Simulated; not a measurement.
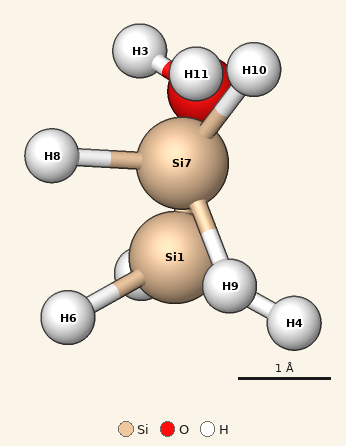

Fig. 1: The structure as given in the input (ball-and-stick view, seen at an oblique angle; atoms are numbered from 1 in the order of the input). Bond lengths as drawn: H–O 0.99 to 1.09 Å, H–Si 1.49 to 1.52 Å and O–Si 1.87 Å.

## Frequency calculation of Si₂H₈O

Si₂H₈O, computed with RKS LDA/6-31G*.

It belongs to a series of runs on one base structure; here: vibrations at the highest image of the band. Figures and captions count atoms from 1; the log counts them from 0 in places.

Input:
```yaml
crystal:
  periodic: [false, false, false]
  atoms:
    - { symbol: Si, position_ang: [0.084717, -0.078723, 0.022128] }
    - { symbol: O, position_ang: [-0.149378, 0.207526, 1.854781] }
    - { symbol: H, position_ang: [-1.09201, 0.237965, 2.162593] }
    - { symbol: H, position_ang: [1.349613, 0.559097, -0.445705] }
    - { symbol: H, position_ang: [-1.016444, 0.939821, -0.214253] }
    - { symbol: H, position_ang: [-0.370366, -1.23049, -0.83436] }
    - { symbol: Si, position_ang: [1.415943, -2.20523, 1.041909] }
    - { symbol: H, position_ang: [0.542106, -3.423443, 0.862256] }
    - { symbol: H, position_ang: [2.303002, -2.173072, -0.178616] }
    - { symbol: H, position_ang: [2.350515, -2.542553, 2.184959] }
    - { symbol: H, position_ang: [0.369906, -0.739797, 2.025909] }
basis:
  gaussian: { orbitals: "6-31G*" }
hamiltonian:
  xc: lda
phonons: {}
```

Machine: 1 thread of Arm Neoverse V2, 24 GiB of memory available, shared host.

Launched with:
```bash
dft run input.yaml --threads 1 --pin off --max-ram 2048MiB --backend cpu --events-out ev --progress --plain --runs-dir out
```

What the program printed:
```
Engine: dft, aarch64-unknown-linux-gnu
Functional definition: SPW92
  exchange = slater_x
  correlation = pw_c
915 factors; their error is unknown
mean field evaluation 1: about -17845.5484 eV, gradient 4.3e1 eV
mean field evaluation 2: about -17837.3015 eV, gradient 8.2e1 eV
mean field evaluation 4: about -17849.3498 eV, gradient 3.0e0 eV
mean field evaluation 8: about -17849.3852 eV, gradient 5.1e-2 eV
mean field evaluation 16: about -17849.3097 eV, gradient 3.6e-5 eV
mean field -17849.30973135 eV, -655.9500339304 hartree, gradient 3.6e-5 eV, S^2 0.000000; 0 other end points of the search recorded, 0 dependent functions left out
the calculation of the forces begins
reference -17849.30976844 eV, -655.9500352935 hartree; 22, 22 occupied and 47, 47 virtual orbitals, 915 factors
these checks for a lower state are left out or cut short: stability, starts, cluster_reference, orbital_swaps, neighbouring_geometries, increment
915 factors; their error is unknown
mean field -17849.30964320 eV, -655.9500306911 hartree, gradient 1.6e-6 eV, S^2 0.000000; 0 other end points of the search recorded, 0 dependent functions left out
[... from here on the field's lines of each further geometry are left out, up to the last ...]
the calculation of the forces begins
reference -17849.30975335 eV, -655.9500347388 hartree; 22, 22 occupied and 47, 47 virtual orbitals, 915 factors
these checks for a lower state are left out or cut short: stability, starts, cluster_reference, orbital_swaps, neighbouring_geometries, increment
915 factors; their error is unknown
mean field -17849.30971641 eV, -655.9500333814 hartree, gradient 2.6e-6 eV, S^2 0.000000; 0 other end points of the search recorded, 0 dependent functions left out
the calculation of the forces begins
reference -17849.30975350 eV, -655.9500347443 hartree; 22, 22 occupied and 47, 47 virtual orbitals, 915 factors
WARN: phonons: modes at or below zero, which the zero-point energy, F, S and C_V leave out: 1, the lowest at -550.93 cm⁻¹. A minimum has none, and a first-order saddle one
Total energy: -17849.30976844 eV, -655.9500352935 hartree
Atom 0 at     0.084717    -0.078723     0.022128 Å, force    -0.000037    -0.000053    -0.000009 eV/Å
Atom 1 at    -0.149378     0.207526     1.854781 Å, force     0.000050    -0.000021     0.000116 eV/Å
Atom 2 at    -1.092010     0.237965     2.162593 Å, force    -0.000011    -0.000005    -0.000014 eV/Å
Atom 3 at     1.349613     0.559097    -0.445705 Å, force    -0.000009    -0.000003     0.000006 eV/Å
Atom 4 at    -1.016444     0.939821    -0.214253 Å, force     0.000030     0.000026    -0.000055 eV/Å
Atom 5 at    -0.370366    -1.230490    -0.834360 Å, force     0.000001    -0.000004     0.000000 eV/Å
Atom 6 at     1.415943    -2.205230     1.041909 Å, force    -0.000042     0.000036    -0.000032 eV/Å
Atom 7 at     0.542106    -3.423443     0.862256 Å, force     0.000017    -0.000009    -0.000004 eV/Å
Atom 8 at     2.303002    -2.173072    -0.178616 Å, force     0.000002     0.000002     0.000015 eV/Å
Atom 9 at     2.350515    -2.542553     2.184959 Å, force     0.000006     0.000006    -0.000002 eV/Å
Atom 10 at     0.369906    -0.739797     2.025909 Å, force    -0.000006     0.000025    -0.000022 eV/Å
Dipole moment:    -0.537357     0.337742     0.287031 e Å
Vibrations: -550.93 118.92 199.12 251.01 309.42 326.68 364.95 437.61 548.29 610.42 688.27 769.16 821.64 862.76 888.57 897.82 940.52 992.80 1234.34 2010.33 2079.97 2102.01 2124.14 2137.72 2138.58 2223.13 3498.67 cm⁻¹, zero-point energy 1.833533 eV
```

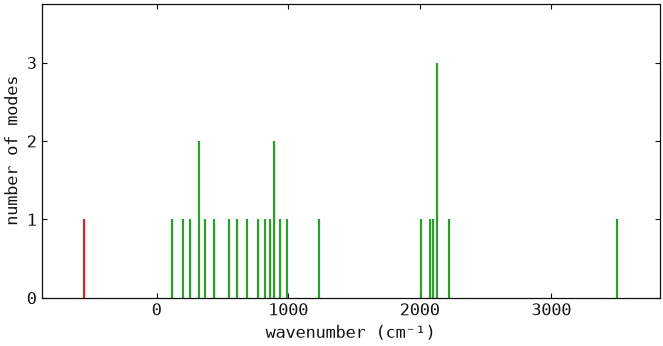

Fig. 2: Harmonic vibrational wavenumbers from the force constants; neighbouring modes closer than 18 cm⁻¹ are counted in one stick, and imaginary ones are drawn at negative wavenumbers. 27 modes from 551i to 3499 cm⁻¹, 1 imaginary beyond 8i (551i cm⁻¹): a first-order saddle point, if the geometry is stationary.

Summary:

| quantity | value |
| --- | --- |
| outcome | converged |
| total energy | −17849.3098 eV |
| mean-field energy | −17849.3098 eV |
| largest force (length of the vector) | under 0.001 eV/Å |
| wall time | 67 s |
| peak memory | 0.11 GiB |
